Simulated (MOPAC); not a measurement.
**CH5Sb (SMILES [CH3][SbH2]): MNDO**

What is the vertical ionisation energy of CH5Sb at MNDO? 

Program for the calculation: MOPAC 23.2.5.

8 further runs of the same task are left out: 1 that didn't finish, 7 set aside as unsound or not needed.

## (1) Starting point

The species is CH5Sb (7 atoms), meant as a singlet with charge 0. As SMILES, `[CH3][SbH2]`. Geometry: optimised at MNDO.

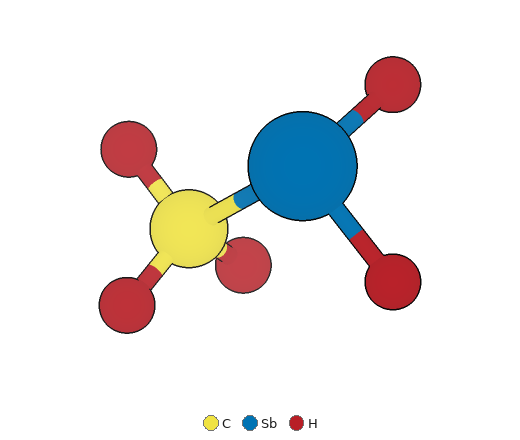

Viewed from a chosen angle; carbon yellow, antimony blue, hydrogen red.

## (2) The harmonic vibrations at MNDO

job.mop reads:

```
MNDO THERMO FORCE SINGLET AUX(PRECISION=6) T=10M THREADS=1
MNDO frequencies
[CH3][SbH2]
C     -0.569374 +1    -0.456405 +1    -0.358697 +1
Sb     0.650361 +1     0.186536 +1     1.160142 +1
H     -0.400455 +1    -1.535260 +1    -0.517998 +1
H     -1.620800 +1    -0.301138 +1    -0.061714 +1
H     -0.389885 +1     0.072425 +1    -1.309087 +1
H      0.420953 +1     1.700681 +1     0.949225 +1
H      1.970479 +1     0.165604 +1     0.355975 +1
```

Command:

```
$ mopac job.mop
```

job.out:

```text
MOPAC v23.2.5
MNDO CALCULATION RESULTS
[...]
           Empirical Formula: C H5 Sb  =     7 atoms
      MOLECULAR POINT GROUP   :   Cs
[...]
 DIPOLE           X         Y         Z       TOTAL
 POINT-CHG.     0.906     0.900    -1.467     1.945
 HYBRID        -0.965    -0.657     1.071     1.584
 SUM           -0.059     0.244    -0.396     0.469
          GRADIENT NORM =   0.04274
[...]
         ENERGY IS NOT MEANINGFULL. ZERO POINT ENERGY PRINTED
[...]
 FREQUENCY          -120.73         C 1 -- H 5         +27.8% (-99.9%)      0.0%
[...]
 FREQUENCY           551.76         C 1 -- Sb2         +30.1% (130.3%)    100.0%
[...]
 FREQUENCY          2007.28         Sb2 -- H 6         +50.0% ( 70.7%)     99.4%
[...]
 FREQUENCY          3285.61         C 1 -- H 3         +49.1% ( 72.1%)     96.8%
[...]
 FREQUENCY          3292.92         C 1 -- H 5         +55.0% ( 76.2%)     98.7%
[...]
 FREQUENCY          3352.91         C 1 -- H 5         +44.8% ( 64.8%)     98.4%
[...]
   TEMP. (K)   PARTITION FUNCTION   H.O.F.    ENTHALPY  HEAT CAPACITY ENTROPY
                                   KCAL/MOL   CAL/MOLE    CAL/K/MOL  CAL/K/MOL
 298.00  VIB.     0.2830D+01                   870.8554     7.0418     4.9892
         ROT.     0.1404D+05                   888.2803     2.9808    21.9586
         INT.     0.3974D+05                  1759.1357    10.0226    26.9478
         TRA.     0.1581D+28                  1480.4672     4.9680    40.6931
         TOT.                       19.548    3239.6029    14.9906    67.6409
 200.00  VIB.     0.1806D+01                   335.5156     3.8937     2.8527
         ROT.     0.7722D+04                   596.1613     2.9808    20.7699
[...]
           FORCE CONSTANT IN CARTESIAN COORDINATES (Millidynes/A)
    ATOM   CHEMICAL       X               Y               Z
   NUMBER   SYMBOL  FORCE CONSTANT  FORCE CONSTANT  FORCE CONSTANT
      1       C        5.226318        8.536513        8.530554
      2      Sb        2.902014        2.892082        2.902618
      3       H        1.128115        5.529185        0.661843
      4       H        1.128045        1.733245        4.457854
      5       H        1.401793        1.957980        4.061874
      6       H        0.303969        2.268236        0.299319
      7       H        0.303959        0.410122        2.157443
[...]
 * JOB ENDED NORMALLY *
[...]
```

It took 0.08 s on 1 thread of Arm Neoverse N1, shared host.

## (3) The doublet cation: a single-point energy at MNDO

run.mop reads:

```
MNDO DOUBLET CHARGE=1 DISP 1SCF AUX(PRECISION=9) THREADS=1


C     -0.569374 +1    -0.456405 +1    -0.358697 +1
Sb     0.650361 +1     0.186536 +1     1.160142 +1
H     -0.400455 +1    -1.535260 +1    -0.517998 +1
H     -1.620800 +1    -0.301138 +1    -0.061714 +1
H     -0.389885 +1     0.072425 +1    -1.309087 +1
H      0.420953 +1     1.700681 +1     0.949225 +1
H      1.970479 +1     0.165604 +1     0.355975 +1
```

Command:

```
$ mopac run.mop
```

run.out:

```text
MOPAC v23.2.5
MNDO CALCULATION RESULTS
[...]
           Empirical Formula: C H5 Sb  =     7 atoms
      MOLECULAR POINT GROUP   :   Cs
[...]
     SCF FIELD WAS ACHIEVED
[...]
                              SUM =        251.31393 KCAL/MOL = FINAL HEAT OF FORMATION
          TOTAL ENERGY            =       -310.32018 EV
          ELECTRONIC ENERGY       =       -797.11195 EV
          CORE-CORE REPULSION     =        486.79177 EV
          COSMO AREA              =        100.90 SQUARE ANGSTROMS
          COSMO VOLUME            =         89.26 CUBIC ANGSTROMS
          IONIZATION POTENTIAL    =         17.420651 EV
          ALPHA SOMO LUMO (EV)    =        -17.421 -6.063
          BETA  SOMO LUMO (EV)    =        -17.627 -9.953
          NO. OF ALPHA ELECTRONS  =          7
          NO. OF BETA  ELECTRONS  =          6
          MOLECULAR WEIGHT        =        138.8005         POINT GROUP:  Cs
[...]
                             CARTESIAN COORDINATES
   1    C       -0.569374000    -0.456405000    -0.358697000
   2   Sb        0.650361000     0.186536000     1.160142000
   3    H       -0.400455000    -1.535260000    -0.517998000
   4    H       -1.620800000    -0.301138000    -0.061714000
   5    H       -0.389885000     0.072425000    -1.309087000
   6    H        0.420953000     1.700681000     0.949225000
   7    H        1.970479000     0.165604000     0.355975000
           Empirical Formula: C H5 Sb  =     7 atoms
      MOLECULAR POINT GROUP   :   Cs
[...]
              NET ATOMIC CHARGES AND DIPOLE CONTRIBUTIONS
  ATOM NO.   TYPE          CHARGE      No. of ELECS.   s-Pop       p-Pop
    1          C          -0.187518        4.1875     1.27661     2.91091
    2         Sb           1.271427        3.7286     1.35505     2.37352
    3          H           0.064166        0.9358     0.93583
    4          H           0.064470        0.9355     0.93553
    5          H           0.093956        0.9060     0.90604
    6          H          -0.153273        1.1533     1.15327
    7          H          -0.153229        1.1532     1.15323
 DIPOLE           X         Y         Z       TOTAL
 POINT-CHG.    -0.580    -0.957     0.959     1.474
 HYBRID         0.118     0.095     0.063     0.163
 SUM           -0.462    -0.863     1.022     1.415
[...]
                    (S**2)  =    0.752231
[...]
 * JOB ENDED NORMALLY *
[...]
```

Run time: 0.04 s. Hardware: 1 thread of Arm Neoverse N1, shared host.

## (4) Summary of results

Level: MNDO.

```
                                          quantity                  value
                    run 2, MNDO: heat of formation          19.5 kcal/mol
           run 2, MNDO: lowest harmonic wavenumber  121i cm⁻¹ (imaginary)
          run 2, MNDO: highest harmonic wavenumber              3353 cm⁻¹
                      doublet cation: total energy           -11.40406 Eh
        doublet cation: HOMO energy (over α and β)              -17.42 eV
        doublet cation: LUMO energy (over α and β)               -9.95 eV
                 doublet cation: heat of formation         251.3 kcal/mol
                              doublet cation: ⟨S²⟩                  0.752
vertical ionisation energy (to the doublet cation)              10.050 eV
```

In words: The vertical ionisation energy comes to 10.05 eV (232 kcal/mol). 1 mode is imaginary (lowest 121i cm⁻¹): a first-order saddle point.
